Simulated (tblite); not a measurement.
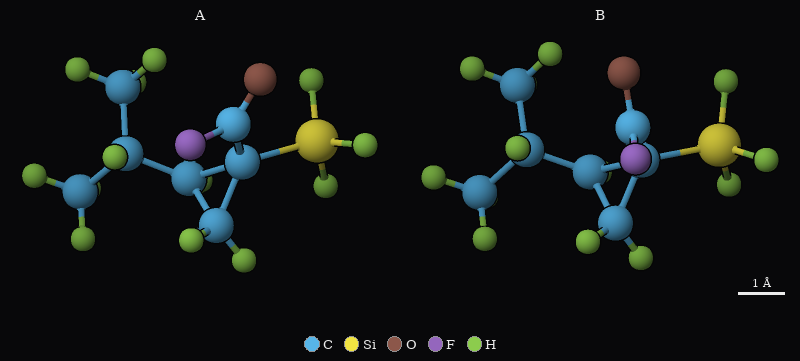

Two geometries of C₇H₁₃FOSi, drawn at one scale. One is the start of a relaxation, the other its converged end. The picture is a ball-and-stick view, seen at a tilt.

These are results of GFN2-xTB geometry optimisation, gas phase in tblite 0.8.0, not measurements. 

### Which geometry has the lower energy?

Structure A is the relaxed one. The largest move after the best rigid fit is that of the F atom, 1.11 Å. Largest moves by element: F 1.11 Å, O 0.82 Å, H 0.42 Å, C 0.23 Å, Si 0.16 Å. Among the contacts that change: C–O 1.228 → 1.190 Å, C–F 1.342 → 1.374 Å, H–Si 1.487 → 1.458 Å, C–C 1.474 → 1.446 Å. Bond angles that change, for instance: C–C–H 118.9° → 113.4°, C–C–Si 118.0° → 123.1°, C–Si–H 109.2° → 105.1°. Among other motions, torsion angles change about C–C by about 55°. After 138 geometry steps the energy has fallen by 7.09 kcal/mol. Cost: 1.3 s on 1 thread of Arm Neoverse V1, with other jobs on the host.
